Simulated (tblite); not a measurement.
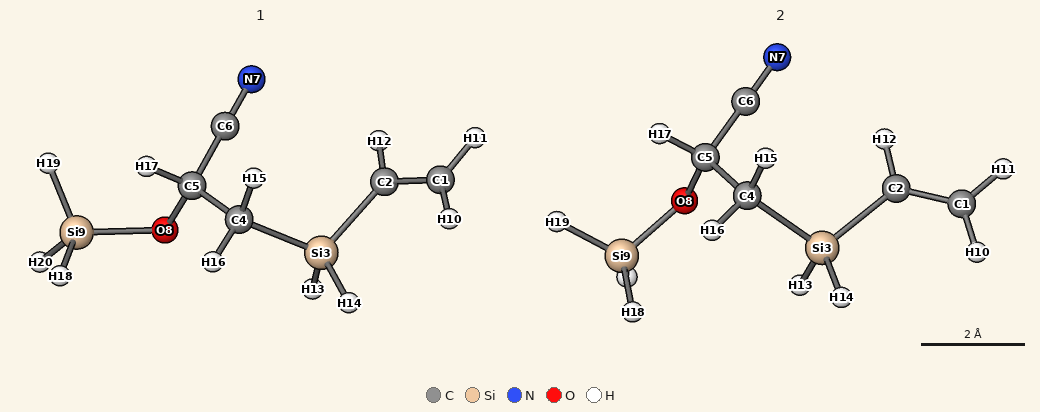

Two geometries of C5H11NOSi2, drawn at one scale. One is the start of a relaxation, the other its converged end. Style: ball-and-stick. Shown at a tilt.

Method: tblite 0.8.0, GFN2-xTB geometry optimisation, gas phase. 

Which one is relaxed?

Answer. Structure 2 is the relaxed one. The largest move after the best rigid fit is that of H20, 1.39 Å. Largest moves by element: H 1.39 Å, C 0.72 Å, Si 0.68 Å, O 0.58 Å, N 0.56 Å. Near-neighbour distances that change, for instance: O8–Si9 1.731 → 1.622 Å, Si3–C4 1.861 → 1.916 Å, C4–H16 1.140 → 1.090 Å, C4–C5 1.494 → 1.530 Å. Among the angles between lasting bonds that change: C5–O8–Si9 107.4° → 128.8°, O8–Si9–H20 112.5° → 98.6°, H18–Si9–H20 106.8° → 113.9°. Among other motions, groups turn about C5–O8 by about 40°, C2–Si3 by about 30°. Over 157 geometry steps the energy falls by 82.4 kJ/mol. Cost: 1.6 s on 1 thread of Arm Neoverse V1 (shared host).
